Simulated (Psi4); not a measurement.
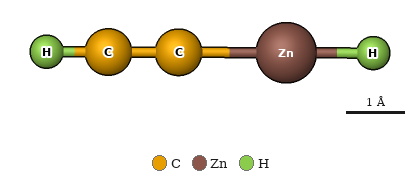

Fig. 1: The structure as given in the input (ball-and-stick view, seen on its broad side). Sticks mark near contacts. Bond lengths as drawn: C–C 1.23 Å, C–H 1.08 Å, C–Zn 1.88 Å and H–Zn 1.52 Å.

# Single-point calculation, with input and output: C₂H₂Zn

C₂H₂Zn, SMILES C#[C][ZnH], computed with MP2/def2-TZVPP, RHF (Psi4 1.11).

The geometry was optimised with r2SCAN/def2-SVP.

**The input (c2h2zn.in)**
```
memory 1600 mb

molecule {
  0 1
  C     -1.276901     0.603094     0.681716
  C     -0.278244     0.110481     0.170818
  Zn     1.254573    -0.645440    -0.613454
  H     -2.154859     1.035129     1.131648
  H      2.493766    -1.255878    -1.246718
  symmetry c1
}

set {
  num_frozen_docc 7
}

e_tot, wfn = energy("mp2/def2-TZVPP", return_wfn=True)
```

Launch command:
```bash
psi4 c2h2zn.in c2h2zn.out -n 1
```

**The program's output**
```
Psi4 1.11 release

    SCF Algorithm Type (re)set to DF.

   => Loading Basis Set <=

    Name: DEF2-TZVPP
    Role: ORBITAL
    Keyword: BASIS

         ---------------------------------------------------------
                                   SCF
                              RHF Reference
                        1 Threads,   1525 MiB Core
         ---------------------------------------------------------

  ==> Geometry <==

    Molecular point group: c1
    Full point group: C1

    Geometry (in Angstrom), charge = 0, multiplicity = 1:

       Center              X                  Y                   Z               Mass
    ------------   -----------------  -----------------  -----------------  -----------------
         C           -1.964918538424     0.969118547144     1.005282819577    12.000000000000
         C           -0.966261538424     0.476505547144     0.494384819577    12.000000000000
         ZN           0.566555461576    -0.279415452856    -0.289887180423    63.929142010000
         H           -2.842876538424     1.401153547144     1.455214819577     1.007825032230
         H            1.805748461576    -0.889853452856    -0.923151180423     1.007825032230

  Running in c1 symmetry.

  Rotational constants: A = 8421634.21974  B =      0.12517  C =      0.12517 [cm^-1]
  Rotational constants: A = 252474242311.22989  B =   3752.58920  C =   3752.58919 [MHz]
  Nuclear repulsion =  117.157613925923542

  Charge       = 0
  Multiplicity = 1
  Electrons    = 44
  Nalpha       = 22
  Nbeta        = 22

  ==> Algorithm <==

  SCF Algorithm Type is DF.
  DIIS enabled.
  MOM disabled.
  Fractional occupation disabled.
  Guess Type is SAD.
  Energy threshold   = 1.00e-08
  Density threshold  = 1.00e-08
  Integral threshold = 1.00e-12

  ==> Primary Basis <==

  Basis Set: DEF2-TZVPP
    Blend: DEF2-TZVPP
    Number of shells: 52
    Number of basis functions: 154
    Number of Cartesian functions: 182
    Spherical Harmonics?: true
    Max angular momentum: 4

   => Loading Basis Set <=

    Name: (DEF2-TZVPP AUX)
    Role: JKFIT
    Keyword: DF_BASIS_SCF

  ==> Integral Setup <==

  DFHelper Memory: AOs need 0.083 GiB; user supplied 1.118 GiB.
  SCF_SUBTYPE=INCORE selected. In-core MEM_DF algorithm will be used.
  Using in-core AOs.

  ==> MemDFJK: Density-Fitted J/K Matrices <==

    J tasked:                   Yes
    K tasked:                   Yes
    wK tasked:                   No
    Memory [MiB]:              1144
    Algorithm:                 Core
    Schwarz Cutoff:           1E-12
    Mask sparsity (%):       6.7634
    Fitting Condition:        1E-10

   => Auxiliary Basis Set <=

  Basis Set: (DEF2-TZVPP AUX)
    Blend: DEF2-UNIVERSAL-JKFIT
    Number of shells: 120
    Number of basis functions: 450
    Number of Cartesian functions: 595
    Spherical Harmonics?: true
    Max angular momentum: 6

  Minimum eigenvalue in the overlap matrix is 2.0797883369E-05.
  Reciprocal condition number of the overlap matrix is 3.4015399039E-06.
    Using symmetric orthogonalization.

  ==> Pre-Iterations <==

  SCF Guess: Superposition of Atomic Densities via on-the-fly atomic UHF (no occupation information).

   -------------------------
    Irrep   Nso     Nmo
   -------------------------
     A        154     154
   -------------------------
    Total     154     154
   -------------------------

  ==> Iterations <==

                           Total Energy        Delta E     RMS |[F,P]|

   @DF-RHF iter SAD: -1850.10904545566041   -1.85011e+03   0.00000e+00
   @DF-RHF iter   1: -1852.59253659269211   -2.48349e+00   2.36453e-02 ADIIS/DIIS
   @DF-RHF iter   2: -1809.49364271907280    4.30989e+01   5.57195e-02 ADIIS/DIIS
   @DF-RHF iter   3: -1854.52288424957305   -4.50292e+01   3.51245e-03 ADIIS/DIIS
   @DF-RHF iter   4: -1854.63817626580658   -1.15292e-01   1.20850e-03 ADIIS/DIIS
   @DF-RHF iter   5: -1854.65105483234697   -1.28786e-02   5.48592e-04 ADIIS/DIIS
   @DF-RHF iter   6: -1854.65463246497893   -3.57763e-03   1.52840e-04 ADIIS/DIIS
   @DF-RHF iter   7: -1854.65479119575934   -1.58731e-04   5.34348e-05 DIIS
   @DF-RHF iter   8: -1854.65481213268959   -2.09369e-05   5.90916e-06 DIIS
   @DF-RHF iter   9: -1854.65481277062850   -6.37939e-07   2.13615e-06 DIIS
   @DF-RHF iter  10: -1854.65481281462348   -4.39950e-08   3.07094e-07 DIIS
   @DF-RHF iter  11: -1854.65481281656957   -1.94609e-09   1.13887e-07 DIIS
   @DF-RHF iter  12: -1854.65481281663688   -6.73026e-11   1.91864e-08 DIIS
   @DF-RHF iter  13: -1854.65481281664711   -1.02318e-11   2.75306e-09 DIIS
  Energy and wave function converged.

  ==> Post-Iterations <==

    Orbital Energies [Eh]
    ---------------------

    Doubly Occupied:

       1A   -353.342854     2A    -44.404848     3A    -38.969836
       4A    -38.969836     5A    -38.965867     6A    -11.229004
       7A    -11.208426     8A     -5.679715     9A     -3.884151
      10A     -3.884151    11A     -3.882424    12A     -0.999735
      13A     -0.833180    14A     -0.829097    15A     -0.829097
      16A     -0.823251    17A     -0.823251    18A     -0.715763
      19A     -0.535199    20A     -0.437819    21A     -0.385492
      22A     -0.385492

    Virtual:

      23A      0.057226    24A      0.057226    25A      0.099416
      26A      0.141136    27A      0.175295    28A      0.178306
      29A      0.178307    30A      0.231693    31A      0.322727
      32A      0.322737    33A      0.322881    34A      0.341713
      35A      0.341713    36A      0.359566    37A      0.359566
      38A      0.393757    39A      0.492570    40A      0.495256
      41A      0.495257    42A      0.507505    43A      0.536105
      44A      0.536107    45A      0.629519    46A      0.695903
      47A      0.799992    48A      0.799992    49A      0.801727
      50A      0.874773    51A      0.928614    52A      0.928617
      53A      1.115755    54A      1.115758    55A      1.121156
      56A      1.122191    57A      1.122191    58A      1.215326
      59A      1.215327    60A      1.244982    61A      1.323105
      62A      1.407884    63A      1.407884    64A      1.465372
      65A      1.541463    66A      1.541466    67A      1.730787
      68A      1.736312    69A      1.736316    70A      1.822555
      71A      1.838892    72A      1.838893    73A      1.982092
      74A      2.106637    75A      2.106640    76A      2.129910
      77A      2.466033    78A      2.745828    79A      2.745829
      80A      2.764794    81A      2.764794    82A      2.842470
      83A      2.842470    84A      2.869723    85A      3.098174
      86A      3.098252    87A      3.100479    88A      3.214368
      89A      3.244740    90A      3.244740    91A      3.269776
      92A      3.269776    93A      3.288248    94A      3.318297
      95A      3.318310    96A      3.434628    97A      3.434628
      98A      3.500962    99A      3.500962   100A      3.589830
     101A      3.589830   102A      3.628453   103A      3.629428
     104A      3.629510   105A      3.769078   106A      3.769080
     107A      3.953234   108A      4.094658   109A      4.124198
     110A      4.124202   111A      4.238913   112A      4.238913
     113A      4.246545   114A      4.246545   115A      4.275357
     116A      4.275358   117A      4.335463   118A      4.335463
     119A      4.504260   120A      4.608334   121A      4.608334
     122A      4.687169   123A      4.751717   124A      5.069788
     125A      5.069789   126A      5.213108   127A      5.352533
     128A      5.352533   129A      5.476589   130A      5.511400
     131A      5.511400   132A      5.619416   133A      5.619418
     134A      6.044514   135A      6.112351   136A      6.252540
     137A     15.012612   138A     15.012612   139A     15.018321
     140A     15.018321   141A     15.022383   142A     15.022383
     143A     15.036837   144A     15.036837   145A     15.101083
     146A     15.865847   147A     15.865847   148A     15.876594
     149A     15.876594   150A     15.963814   151A     15.963814
     152A     16.135799   153A     23.880360   154A     24.272551

    Final Occupation by Irrep:
              A
    DOCC [    22 ]
    NA   [    22 ]
    NB   [    22 ]

  @DF-RHF Final Energy: -1854.65481281664711

   => Energetics <=

    Nuclear Repulsion Energy =            117.1576139259235418
    One-Electron Energy =               -2819.5878697715770613
    Two-Electron Energy =                 847.7754430290062828
    Total Energy =                      -1854.6548128166471088

Computation Completed

Properties will be evaluated at   0.000000,   0.000000,   0.000000 [a0]

Properties computed using the SCF density matrix

 Multipole Moments:

 ------------------------------------------------------------------------------------
     Multipole            Electronic (a.u.)      Nuclear  (a.u.)        Total (a.u.)
 ------------------------------------------------------------------------------------

 L = 1.  Multiply by 2.5417464519 to convert [e a0] to [Debye]
 Dipole X            :          3.0195896           -3.0756137           -0.0560242
 Dipole Y            :         -1.4900152            1.5166584            0.0266432
 Dipole Z            :         -1.5465644            1.5749999            0.0284355
 Magnitude           :                                                    0.0682433

 ------------------------------------------------------------------------------------

	total time  =          2 seconds =       0.03 minutes

  //>>>>>>>>>>>>>>>>>>>>>>>>>>>>>>>>>>>//
  //               DFMP2               //
  //<<<<<<<<<<<<<<<<<<<<<<<<<<<<<<<<<<<//

   => Loading Basis Set <=

    Name: (DEF2-TZVPP AUX)
    Role: RIFIT
    Keyword: DF_BASIS_MP2

	 --------------------------------------------------------
	                          DF-MP2
	      2nd-Order Density-Fitted Moller-Plesset Theory
	              RMP2 Wavefunction,   1 Threads

	 --------------------------------------------------------

   => Auxiliary Basis Set <=

  Basis Set: (DEF2-TZVPP AUX)
    Blend: DEF2-TZVPP-RI
    Number of shells: 107
    Number of basis functions: 431
    Number of Cartesian functions: 583
    Spherical Harmonics?: true
    Max angular momentum: 6

	 --------------------------------------------------------
	                 NBF =   154, NAUX =   431
	 --------------------------------------------------------
	   CLASS    FOCC     OCC    AOCC    AVIR     VIR    FVIR
	   PAIRS       7      22      15     132     132       0
	 --------------------------------------------------------

	-----------------------------------------------------------
	 ==================> DF-MP2 Energies <====================
	-----------------------------------------------------------
	 Reference Energy          =   -1854.6548128166471088 [Eh]
	 Singles Energy            =      -0.0000000000000000 [Eh]
	 Same-Spin Energy          =      -0.3559453757649981 [Eh]
	 Opposite-Spin Energy      =      -0.7904615710000796 [Eh]
	 Correlation Energy        =      -1.1464069467650777 [Eh]
	 Total Energy              =   -1855.8012197634122913 [Eh]
	-----------------------------------------------------------
	 ================> DF-SCS-MP2 Energies <==================
	-----------------------------------------------------------
	 SCS Same-Spin Scale       =       0.3333333333333333 [-]
	 SCS Opposite-Spin Scale   =       1.2000000000000000 [-]
	 SCS Same-Spin Energy      =      -0.1186484585883327 [Eh]
	 SCS Opposite-Spin Energy  =      -0.9485538852000955 [Eh]
	 SCS Correlation Energy    =      -1.0672023437884282 [Eh]
	 SCS Total Energy          =   -1855.7220151604356033 [Eh]
	-----------------------------------------------------------

	total time  =          1 seconds =       0.02 minutes

    Psi4 run time: 0:00:02.93
```

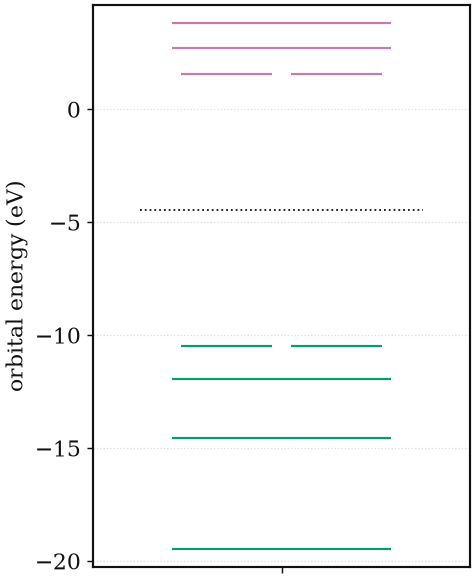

Fig. 2: Orbital energies near the frontier (SCF reference); the dotted line parts filled from empty levels, and levels within 0.02 eV of each other stand side by side. Highest filled −10.49 eV, lowest empty 1.56 eV, 12.05 eV apart.

**Key numbers**

| quantity | value |
| --- | --- |
| outcome | converged |
| total energy | −1855.801220 hartree |
| SCF energy | −1854.654813 hartree |
| MP2 energy | −1855.801220 hartree |
| correlation energy | −1.146407 hartree |
| basis functions | 154 |
| HOMO of the SCF reference | −10.49 eV |
| LUMO of the SCF reference | 1.56 eV |
| hardware | 1 thread of AMD EPYC (Zen 3), 24 GiB of memory available, shared host |
| wall time | 4.2 s |
| peak memory | 0.31 GiB |
